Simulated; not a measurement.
Run report: GeH5Cl, molecular dynamics (part 1 of 4)

GeH5Cl, computed with RKS PBE0/def2-SVP.

It belongs to a series of runs on one base structure; here: dynamics from the highest image of the converged band. Figures and captions count atoms from 1; the log counts them from 0 in places.

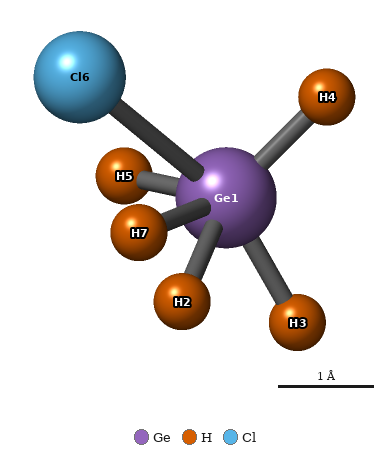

The input geometry (ball-and-stick view, seen at a tilt; atoms are numbered from 1 in the order of the input). Sticks mark near contacts.

The input
```yaml
crystal:
  periodic: [false, false, false]
  atoms:
    - { symbol: Ge, position_ang: [-0.197986, -2.0e-06, -0.08994] }
    - { symbol: H, position_ang: [0.043247, 1.6e-05, 1.735423] }
    - { symbol: H, position_ang: [1.357153, 1.4e-05, 0.010098] }
    - { symbol: H, position_ang: [-0.612329, 1.328, -0.717358] }
    - { symbol: H, position_ang: [-0.612304, -1.328022, -0.717336] }
    - { symbol: Cl, position_ang: [-2.492215, -1.3e-05, 1.122909] }
    - { symbol: H, position_ang: [-0.855666, 7.0e-06, 1.744605] }
basis:
  gaussian: { orbitals: def2-SVP }
hamiltonian:
  xc: pbe0
md:
  timestep: 0.5
  n_steps: 200
  ensemble: nve
  temperature: 300.0
  initial_velocities: maxwell_boltzmann
  seed: 10427
```

Launch command:
```bash
dft run input.yaml --threads 1 --pin off --max-ram 2048MiB --backend cpu --events-out ev --progress --plain --runs-dir out
```

What the program printed
```
Engine: dft, aarch64-unknown-linux-gnu
Functional definition: PBE0
  parameter a = 0.25
  parameter kappa = 0.804
  parameter beta = 0.06672455060314922
  exchange = (1 - a)*pbe_x(kappa = kappa, mu = beta*pi^2/3) + a*exact_x
  correlation = pbe_c(beta = beta)
789 factors; integrals over basis functions are off by at most 4.0e-4 eV
mean field evaluation 1: about -69097.0624 eV, gradient 2.0e1 eV
mean field evaluation 2: about -69096.6321 eV, gradient 2.4e1 eV
mean field evaluation 4: about -69097.7442 eV, gradient 7.5e-1 eV
mean field evaluation 8: about -69097.7472 eV, gradient 4.4e-3 eV
mean field -69097.74719125 eV, -2539.2953731434 hartree, gradient 2.7e-5 eV, S^2 0.000000; 0 other end points of the search recorded, 0 dependent functions left out
the calculation of the forces begins
reference -69097.74721393 eV, -2539.2953739765 hartree; 27, 27 occupied and 48, 48 virtual orbitals, 789 factors
md step     0: t =     0.00 fs  T =   300.0 K  F+E_penalty+E_count = -69097.74719125 eV  E_kin = 0.193890 eV  conserved = -69097.55330126 eV  (24 SCF iters)
these checks for a lower state are left out or cut short: starts, cluster_reference, orbital_swaps, neighbouring_geometries, increment
789 factors; integrals over basis functions are off by at most 4.2e-4 eV
mean field evaluation 16: about -69097.7415 eV, gradient 1.6e-3 eV
mean field -69097.74371326 eV, -2539.2952453296 hartree, gradient 7.4e-5 eV, S^2 0.000000; 0 other end points of the search recorded, 0 dependent functions left out
the calculation of the forces begins
reference -69097.74373587 eV, -2539.2952461602 hartree; 27, 27 occupied and 48, 48 virtual orbitals, 789 factors
md step     1: t =     0.50 fs  T =   294.6 K  F+E_penalty+E_count = -69097.74371326 eV  E_kin = 0.190425 eV  conserved = -69097.55328783 eV  (24 SCF iters)
[... from here on the SCF iterations and repeated set-up lines of each step are left out, up to the last step ...]
md step     2: t =     1.00 fs  T =   279.2 K  F+E_penalty+E_count = -69097.73367093 eV  E_kin = 0.180467 eV  conserved = -69097.55320360 eV  (24 SCF iters)
md step     3: t =     1.50 fs  T =   255.9 K  F+E_penalty+E_count = -69097.71845355 eV  E_kin = 0.165390 eV  conserved = -69097.55306324 eV  (24 SCF iters)
md step     4: t =     2.00 fs  T =   228.1 K  F+E_penalty+E_count = -69097.70030255 eV  E_kin = 0.147400 eV  conserved = -69097.55290283 eV  (24 SCF iters)
md step     5: t =     2.50 fs  T =   199.6 K  F+E_penalty+E_count = -69097.68175275 eV  E_kin = 0.128984 eV  conserved = -69097.55276876 eV  (24 SCF iters)
md step     6: t =     3.00 fs  T =   173.7 K  F+E_penalty+E_count = -69097.66493468 eV  E_kin = 0.112240 eV  conserved = -69097.55269451 eV  (24 SCF iters)
md step     7: t =     3.50 fs  T =   152.2 K  F+E_penalty+E_count = -69097.65106405 eV  E_kin = 0.098379 eV  conserved = -69097.55268468 eV  (24 SCF iters)
md step     8: t =     4.00 fs  T =   135.6 K  F+E_penalty+E_count = -69097.64035640 eV  E_kin = 0.087640 eV  conserved = -69097.55271641 eV  (24 SCF iters)
md step     9: t =     4.50 fs  T =   123.1 K  F+E_penalty+E_count = -69097.63234854 eV  E_kin = 0.079591 eV  conserved = -69097.55275710 eV  (24 SCF iters)
md step    10: t =     5.00 fs  T =   113.9 K  F+E_penalty+E_count = -69097.62637941 eV  E_kin = 0.073597 eV  conserved = -69097.55278274 eV  (24 SCF iters)
md step    11: t =     5.50 fs  T =   107.0 K  F+E_penalty+E_count = -69097.62196254 eV  E_kin = 0.069176 eV  conserved = -69097.55278608 eV  (24 SCF iters)
md step    12: t =     6.00 fs  T =   102.4 K  F+E_penalty+E_count = -69097.61892684 eV  E_kin = 0.066155 eV  conserved = -69097.55277189 eV  (24 SCF iters)
md step    13: t =     6.50 fs  T =   100.0 K  F+E_penalty+E_count = -69097.61736882 eV  E_kin = 0.064619 eV  conserved = -69097.55274983 eV  (24 SCF iters)
md step    14: t =     7.00 fs  T =   100.3 K  F+E_penalty+E_count = -69097.61752228 eV  E_kin = 0.064794 eV  conserved = -69097.55272813 eV  (24 SCF iters)
md step    15: t =     7.50 fs  T =   103.6 K  F+E_penalty+E_count = -69097.61963918 eV  E_kin = 0.066928 eV  conserved = -69097.55271100 eV  (24 SCF iters)
md step    16: t =     8.00 fs  T =   110.2 K  F+E_penalty+E_count = -69097.62392410 eV  E_kin = 0.071225 eV  conserved = -69097.55269888 eV  (24 SCF iters)
md step    17: t =     8.50 fs  T =   120.4 K  F+E_penalty+E_count = -69097.63052305 eV  E_kin = 0.077833 eV  conserved = -69097.55268986 eV  (24 SCF iters)
md step    18: t =     9.00 fs  T =   134.4 K  F+E_penalty+E_count = -69097.63954731 eV  E_kin = 0.086866 eV  conserved = -69097.55268156 eV  (23 SCF iters)
md step    19: t =     9.50 fs  T =   152.3 K  F+E_penalty+E_count = -69097.65110854 eV  E_kin = 0.098437 eV  conserved = -69097.55267171 eV  (23 SCF iters)
md step    20: t =    10.00 fs  T =   174.4 K  F+E_penalty+E_count = -69097.66535030 eV  E_kin = 0.112691 eV  conserved = -69097.55265953 eV  (23 SCF iters)
md step    21: t =    10.50 fs  T =   200.9 K  F+E_penalty+E_count = -69097.68246466 eV  E_kin = 0.129820 eV  conserved = -69097.55264498 eV  (23 SCF iters)
md step    22: t =    11.00 fs  T =   232.2 K  F+E_penalty+E_count = -69097.70269450 eV  E_kin = 0.150066 eV  conserved = -69097.55262879 eV  (23 SCF iters)
md step    23: t =    11.50 fs  T =   268.8 K  F+E_penalty+E_count = -69097.72632316 eV  E_kin = 0.173711 eV  conserved = -69097.55261258 eV  (23 SCF iters)
md step    24: t =    12.00 fs  T =   311.1 K  F+E_penalty+E_count = -69097.75365416 eV  E_kin = 0.201055 eV  conserved = -69097.55259897 eV  (22 SCF iters)
md step    25: t =    12.50 fs  T =   359.6 K  F+E_penalty+E_count = -69097.78498026 eV  E_kin = 0.232388 eV  conserved = -69097.55259182 eV  (22 SCF iters)
md step    26: t =    13.00 fs  T =   414.6 K  F+E_penalty+E_count = -69097.82053655 eV  E_kin = 0.267939 eV  conserved = -69097.55259723 eV  (23 SCF iters)
md step    27: t =    13.50 fs  T =   476.2 K  F+E_penalty+E_count = -69097.86042245 eV  E_kin = 0.307797 eV  conserved = -69097.55262536 eV  (23 SCF iters)
md step    28: t =    14.00 fs  T =   544.3 K  F+E_penalty+E_count = -69097.90446829 eV  E_kin = 0.351775 eV  conserved = -69097.55269323 eV  (23 SCF iters)
md step    29: t =    14.50 fs  T =   617.7 K  F+E_penalty+E_count = -69097.95201510 eV  E_kin = 0.399190 eV  conserved = -69097.55282503 eV  (22 SCF iters)
md step    30: t =    15.00 fs  T =   694.0 K  F+E_penalty+E_count = -69098.00159585 eV  E_kin = 0.448545 eV  conserved = -69097.55305050 eV  (22 SCF iters)
md step    31: t =    15.50 fs  T =   769.2 K  F+E_penalty+E_count = -69098.05055677 eV  E_kin = 0.497163 eV  conserved = -69097.55339354 eV  (21 SCF iters)
md step    32: t =    16.00 fs  T =   837.0 K  F+E_penalty+E_count = -69098.09479433 eV  E_kin = 0.540947 eV  conserved = -69097.55384706 eV  (22 SCF iters)
md step    33: t =    16.50 fs  T =   889.2 K  F+E_penalty+E_count = -69098.12899303 eV  E_kin = 0.574663 eV  conserved = -69097.55432971 eV  (22 SCF iters)
md step    34: t =    17.00 fs  T =   918.0 K  F+E_penalty+E_count = -69098.14794396 eV  E_kin = 0.593290 eV  conserved = -69097.55465387 eV  (21 SCF iters)
md step    35: t =    17.50 fs  T =   920.3 K  F+E_penalty+E_count = -69098.14933287 eV  E_kin = 0.594776 eV  conserved = -69097.55455655 eV  (21 SCF iters)
md step    36: t =    18.00 fs  T =   902.9 K  F+E_penalty+E_count = -69098.13738297 eV  E_kin = 0.583515 eV  conserved = -69097.55386789 eV  (21 SCF iters)
md step    37: t =    18.50 fs  T =   885.0 K  F+E_penalty+E_count = -69098.12478146 eV  E_kin = 0.571991 eV  conserved = -69097.55279052 eV  (21 SCF iters)
md step    38: t =    19.00 fs  T =   892.9 K  F+E_penalty+E_count = -69098.12908878 eV  E_kin = 0.577100 eV  conserved = -69097.55198844 eV  (21 SCF iters)
md step    39: t =    19.50 fs  T =   944.9 K  F+E_penalty+E_count = -69098.16285640 eV  E_kin = 0.610694 eV  conserved = -69097.55216255 eV  (21 SCF iters)
md step    40: t =    20.00 fs  T =  1037.3 K  F+E_penalty+E_count = -69098.22374668 eV  E_kin = 0.670375 eV  conserved = -69097.55337179 eV  (22 SCF iters)
md step    41: t =    20.50 fs  T =  1143.4 K  F+E_penalty+E_count = -69098.29391397 eV  E_kin = 0.739004 eV  conserved = -69097.55490991 eV  (23 SCF iters)
md step    42: t =    21.00 fs  T =  1229.1 K  F+E_penalty+E_count = -69098.35027276 eV  E_kin = 0.794367 eV  conserved = -69097.55590561 eV  (22 SCF iters)
md step    43: t =    21.50 fs  T =  1270.9 K  F+E_penalty+E_count = -69098.37734924 eV  E_kin = 0.821409 eV  conserved = -69097.55593993 eV  (22 SCF iters)
md step    44: t =    22.00 fs  T =  1266.8 K  F+E_penalty+E_count = -69098.37385624 eV  E_kin = 0.818705 eV  conserved = -69097.55515136 eV  (22 SCF iters)
md step    45: t =    22.50 fs  T =  1233.2 K  F+E_penalty+E_count = -69098.35102622 eV  E_kin = 0.797036 eV  conserved = -69097.55399019 eV  (22 SCF iters)
md step    46: t =    23.00 fs  T =  1196.2 K  F+E_penalty+E_count = -69098.32603004 eV  E_kin = 0.773092 eV  conserved = -69097.55293808 eV  (22 SCF iters)
md step    47: t =    23.50 fs  T =  1179.6 K  F+E_penalty+E_count = -69098.31468273 eV  E_kin = 0.762363 eV  conserved = -69097.55231995 eV  (22 SCF iters)
md step    48: t =    24.00 fs  T =  1197.9 K  F+E_penalty+E_count = -69098.32640388 eV  E_kin = 0.774184 eV  conserved = -69097.55221952 eV  (22 SCF iters)
md step    49: t =    24.50 fs  T =  1253.7 K  F+E_penalty+E_count = -69098.36276768 eV  E_kin = 0.810260 eV  conserved = -69097.55250816 eV  (22 SCF iters)
md step    50: t =    25.00 fs  T =  1340.4 K  F+E_penalty+E_count = -69098.41924784 eV  E_kin = 0.866285 eV  conserved = -69097.55296315 eV  (22 SCF iters)
md step    51: t =    25.50 fs  T =  1446.8 K  F+E_penalty+E_count = -69098.48846180 eV  E_kin = 0.935065 eV  conserved = -69097.55339721 eV  (21 SCF iters)
md step    52: t =    26.00 fs  T =  1561.6 K  F+E_penalty+E_count = -69098.56301048 eV  E_kin = 1.009280 eV  conserved = -69097.55373072 eV  (21 SCF iters)
md step    53: t =    26.50 fs  T =  1675.4 K  F+E_penalty+E_count = -69098.63680617 eV  E_kin = 1.082816 eV  conserved = -69097.55399037 eV  (21 SCF iters)
md step    54: t =    27.00 fs  T =  1780.3 K  F+E_penalty+E_count = -69098.70484603 eV  E_kin = 1.150585 eV  conserved = -69097.55426127 eV  (21 SCF iters)
md step    55: t =    27.50 fs  T =  1868.3 K  F+E_penalty+E_count = -69098.76211381 eV  E_kin = 1.207493 eV  conserved = -69097.55462090 eV  (21 SCF iters)
md step    56: t =    28.00 fs  T =  1930.3 K  F+E_penalty+E_count = -69098.80260433 eV  E_kin = 1.247534 eV  conserved = -69097.55507015 eV  (21 SCF iters)
md step    57: t =    28.50 fs  T =  1955.8 K  F+E_penalty+E_count = -69098.81952516 eV  E_kin = 1.264060 eV  conserved = -69097.55546560 eV  (22 SCF iters)
md step    58: t =    29.00 fs  T =  1937.3 K  F+E_penalty+E_count = -69098.80758532 eV  E_kin = 1.252077 eV  conserved = -69097.55550866 eV  (22 SCF iters)
md step    59: t =    29.50 fs  T =  1876.2 K  F+E_penalty+E_count = -69098.76744065 eV  E_kin = 1.212584 eV  conserved = -69097.55485686 eV  (21 SCF iters)
md step    60: t =    30.00 fs  T =  1790.2 K  F+E_penalty+E_count = -69098.71041784 eV  E_kin = 1.156992 eV  conserved = -69097.55342567 eV  (22 SCF iters)
md step    61: t =    30.50 fs  T =  1713.4 K  F+E_penalty+E_count = -69098.65909067 eV  E_kin = 1.107379 eV  conserved = -69097.55171206 eV  (22 SCF iters)
md step    62: t =    31.00 fs  T =  1684.6 K  F+E_penalty+E_count = -69098.63944277 eV  E_kin = 1.088757 eV  conserved = -69097.55068609 eV  (22 SCF iters)
md step    63: t =    31.50 fs  T =  1726.3 K  F+E_penalty+E_count = -69098.66673859 eV  E_kin = 1.115696 eV  conserved = -69097.55104272 eV  (22 SCF iters)
md step    64: t =    32.00 fs  T =  1830.7 K  F+E_penalty+E_count = -69098.73569893 eV  E_kin = 1.183175 eV  conserved = -69097.55252371 eV  (22 SCF iters)
md step    65: t =    32.50 fs  T =  1965.0 K  F+E_penalty+E_count = -69098.82415097 eV  E_kin = 1.269972 eV  conserved = -69097.55417931 eV  (22 SCF iters)
md step    66: t =    33.00 fs  T =  2091.0 K  F+E_penalty+E_count = -69098.90663439 eV  E_kin = 1.351416 eV  conserved = -69097.55521801 eV  (21 SCF iters)
md step    67: t =    33.50 fs  T =  2182.9 K  F+E_penalty+E_count = -69098.96626803 eV  E_kin = 1.410809 eV  conserved = -69097.55545918 eV  (21 SCF iters)
md step    68: t =    34.00 fs  T =  2232.6 K  F+E_penalty+E_count = -69098.99808007 eV  E_kin = 1.442916 eV  conserved = -69097.55516428 eV  (21 SCF iters)
md step    69: t =    34.50 fs  T =  2245.0 K  F+E_penalty+E_count = -69099.00564752 eV  E_kin = 1.450961 eV  conserved = -69097.55468615 eV  (21 SCF iters)
md step    70: t =    35.00 fs  T =  2230.7 K  F+E_penalty+E_count = -69098.99596730 eV  E_kin = 1.441702 eV  conserved = -69097.55426516 eV  (21 SCF iters)
md step    71: t =    35.50 fs  T =  2199.8 K  F+E_penalty+E_count = -69098.97573508 eV  E_kin = 1.421745 eV  conserved = -69097.55399043 eV  (21 SCF iters)
md step    72: t =    36.00 fs  T =  2160.0 K  F+E_penalty+E_count = -69098.94983416 eV  E_kin = 1.396004 eV  conserved = -69097.55382988 eV  (21 SCF iters)
md step    73: t =    36.50 fs  T =  2116.6 K  F+E_penalty+E_count = -69098.92163465 eV  E_kin = 1.367949 eV  conserved = -69097.55368598 eV  (22 SCF iters)
md step    74: t =    37.00 fs  T =  2074.7 K  F+E_penalty+E_count = -69098.89430524 eV  E_kin = 1.340850 eV  conserved = -69097.55345564 eV  (22 SCF iters)
md step    75: t =    37.50 fs  T =  2041.0 K  F+E_penalty+E_count = -69098.87220586 eV  E_kin = 1.319106 eV  conserved = -69097.55309945 eV  (22 SCF iters)
md step    76: t =    38.00 fs  T =  2024.8 K  F+E_penalty+E_count = -69098.86133004 eV  E_kin = 1.308632 eV  conserved = -69097.55269786 eV  (22 SCF iters)
md step    77: t =    38.50 fs  T =  2035.4 K  F+E_penalty+E_count = -69098.86796914 eV  E_kin = 1.315504 eV  conserved = -69097.55246513 eV  (22 SCF iters)
md step    78: t =    39.00 fs  T =  2077.8 K  F+E_penalty+E_count = -69098.89552840 eV  E_kin = 1.342871 eV  conserved = -69097.55265721 eV  (26 SCF iters)
md step    79: t =    39.50 fs  T =  2146.8 K  F+E_penalty+E_count = -69098.94088553 eV  E_kin = 1.387495 eV  conserved = -69097.55339073 eV  (26 SCF iters)
md step    80: t =    40.00 fs  T =  2225.7 K  F+E_penalty+E_count = -69098.99293709 eV  E_kin = 1.438466 eV  conserved = -69097.55447125 eV  (26 SCF iters)
md step    81: t =    40.50 fs  T =  2290.5 K  F+E_penalty+E_count = -69099.03571774 eV  E_kin = 1.480334 eV  conserved = -69097.55538408 eV  (26 SCF iters)
md step    82: t =    41.00 fs  T =  2321.7 K  F+E_penalty+E_count = -69099.05606408 eV  E_kin = 1.500532 eV  conserved = -69097.55553236 eV  (26 SCF iters)
md step    83: t =    41.50 fs  T =  2317.0 K  F+E_penalty+E_count = -69099.05216418 eV  E_kin = 1.497488 eV  conserved = -69097.55467610 eV  (22 SCF iters)
md step    84: t =    42.00 fs  T =  2295.1 K  F+E_penalty+E_count = -69099.03663324 eV  E_kin = 1.483347 eV  conserved = -69097.55328652 eV  (26 SCF iters)
md step    85: t =    42.50 fs  T =  2285.3 K  F+E_penalty+E_count = -69099.02937108 eV  E_kin = 1.477016 eV  conserved = -69097.55235514 eV  (25 SCF iters)
md step    86: t =    43.00 fs  T =  2306.6 K  F+E_penalty+E_count = -69099.04333738 eV  E_kin = 1.490754 eV  conserved = -69097.55258321 eV  (26 SCF iters)
md step    87: t =    43.50 fs  T =  2353.3 K  F+E_penalty+E_count = -69099.07466692 eV  E_kin = 1.520934 eV  conserved = -69097.55373318 eV  (26 SCF iters)
md step    88: t =    44.00 fs  T =  2399.8 K  F+E_penalty+E_count = -69099.10593989 eV  E_kin = 1.551007 eV  conserved = -69097.55493308 eV  (26 SCF iters)
md step    89: t =    44.50 fs  T =  2418.6 K  F+E_penalty+E_count = -69099.11860222 eV  E_kin = 1.563118 eV  conserved = -69097.55548424 eV  (26 SCF iters)
md step    90: t =    45.00 fs  T =  2395.3 K  F+E_penalty+E_count = -69099.10336373 eV  E_kin = 1.548101 eV  conserved = -69097.55526285 eV  (26 SCF iters)
md step    91: t =    45.50 fs  T =  2333.3 K  F+E_penalty+E_count = -69099.06257406 eV  E_kin = 1.508036 eV  conserved = -69097.55453815 eV  (26 SCF iters)
md step    92: t =    46.00 fs  T =  2248.1 K  F+E_penalty+E_count = -69099.00661974 eV  E_kin = 1.452968 eV  conserved = -69097.55365164 eV  (26 SCF iters)
md step    93: t =    46.50 fs  T =  2160.0 K  F+E_penalty+E_count = -69098.94886653 eV  E_kin = 1.396023 eV  conserved = -69097.55284391 eV  (25 SCF iters)
md step    94: t =    47.00 fs  T =  2088.2 K  F+E_penalty+E_count = -69098.90186319 eV  E_kin = 1.349631 eV  conserved = -69097.55223221 eV  (25 SCF iters)
md step    95: t =    47.50 fs  T =  2047.8 K  F+E_penalty+E_count = -69098.87533126 eV  E_kin = 1.323479 eV  conserved = -69097.55185185 eV  (22 SCF iters)
md step    96: t =    48.00 fs  T =  2048.2 K  F+E_penalty+E_count = -69098.87542401 eV  E_kin = 1.323720 eV  conserved = -69097.55170390 eV  (22 SCF iters)
md step    97: t =    48.50 fs  T =  2093.1 K  F+E_penalty+E_count = -69098.90458513 eV  E_kin = 1.352801 eV  conserved = -69097.55178461 eV  (21 SCF iters)
md step    98: t =    49.00 fs  T =  2180.8 K  F+E_penalty+E_count = -69098.96155093 eV  E_kin = 1.409452 eV  conserved = -69097.55209852 eV  (21 SCF iters)
md step    99: t =    49.50 fs  T =  2303.3 K  F+E_penalty+E_count = -69099.04129087 eV  E_kin = 1.488633 eV  conserved = -69097.55265837 eV  (22 SCF iters)
md step   100: t =    50.00 fs  T =  2446.9 K  F+E_penalty+E_count = -69099.13489620 eV  E_kin = 1.581427 eV  conserved = -69097.55346877 eV  (22 SCF iters)
md step   101: t =    50.50 fs  T =  2591.9 K  F+E_penalty+E_count = -69099.22965271 eV  E_kin = 1.675156 eV  conserved = -69097.55449630 eV  (22 SCF iters)
md step   102: t =    51.00 fs  T =  2714.1 K  F+E_penalty+E_count = -69099.30977303 eV  E_kin = 1.754155 eV  conserved = -69097.55561826 eV  (21 SCF iters)
md step   103: t =    51.50 fs  T =  2788.1 K  F+E_penalty+E_count = -69099.35852180 eV  E_kin = 1.801948 eV  conserved = -69097.55657416 eV  (22 SCF iters)
md step   104: t =    52.00 fs  T =  2793.5 K  F+E_penalty+E_count = -69099.36240874 eV  E_kin = 1.805453 eV  conserved = -69097.55695532 eV  (22 SCF iters)
md step   105: t =    52.50 fs  T =  2724.7 K  F+E_penalty+E_count = -69099.31733327 eV  E_kin = 1.760988 eV  conserved = -69097.55634521 eV  (22 SCF iters)
md step   106: t =    53.00 fs  T =  2599.1 K  F+E_penalty+E_count = -69099.23442686 eV  E_kin = 1.679777 eV  conserved = -69097.55464996 eV  (22 SCF iters)
md step   107: t =    53.50 fs  T =  2457.5 K  F+E_penalty+E_count = -69099.14073951 eV  E_kin = 1.588303 eV  conserved = -69097.55243671 eV  (26 SCF iters)
md step   108: t =    54.00 fs  T =  2351.1 K  F+E_penalty+E_count = -69099.07032278 eV  E_kin = 1.519517 eV  conserved = -69097.55080565 eV  (26 SCF iters)
```

Time and hardware: the PBE0/def2-SVP dynamics run behind this (7 atoms in its input) needed 7.6 min (wall time) on one thread of Arm Neoverse V1, with a peak memory of 0.17 GiB. The host was shared, so the time is rough. The program was a development build.
